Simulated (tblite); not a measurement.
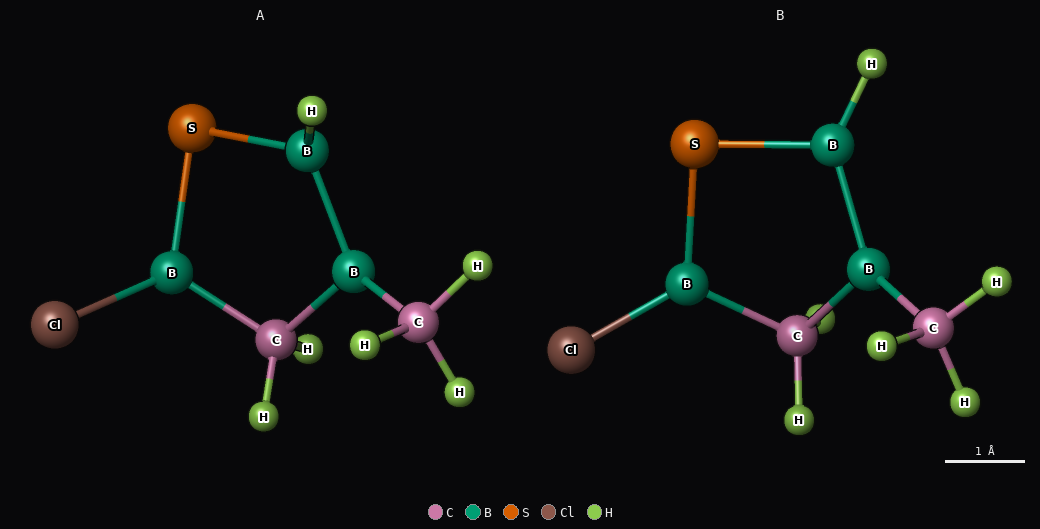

Two geometries of C₂H₆B₃ClS, drawn at one scale. One is the start of a relaxation, the other its converged end. The picture is a ball-and-stick view, seen at a tilt.

These are results of tblite 0.8.0, GFN2-xTB geometry optimisation, gas phase, not measurements. 

### Which geometry has the lower energy?

Structure B is the relaxed one. The energy falls by 23.5 kcal/mol in 80 geometry steps. The atom that moves furthest after the best rigid fit is an H atom (1.25 Å). Largest moves by element: H 1.25 Å, S 0.82 Å, Cl 0.57 Å, B 0.39 Å, C 0.14 Å. Some distances before and after: B–Cl 1.851 → 1.706 Å, B–S 1.870 → 1.793 Å, B–S 1.871 → 1.835 Å, C–H 1.121 → 1.088 Å. Bond angles that change, for instance: B–B–H 117.5° → 137.2°, C–B–B 120.4° → 129.0°, B–S–B 87.0° → 94.5°. Among other motions, torsion angles change about B–S by about 35°, B–C by about 20°. Cost: 0.56 s on 1 thread of Arm Neoverse V1, with other jobs on the host.
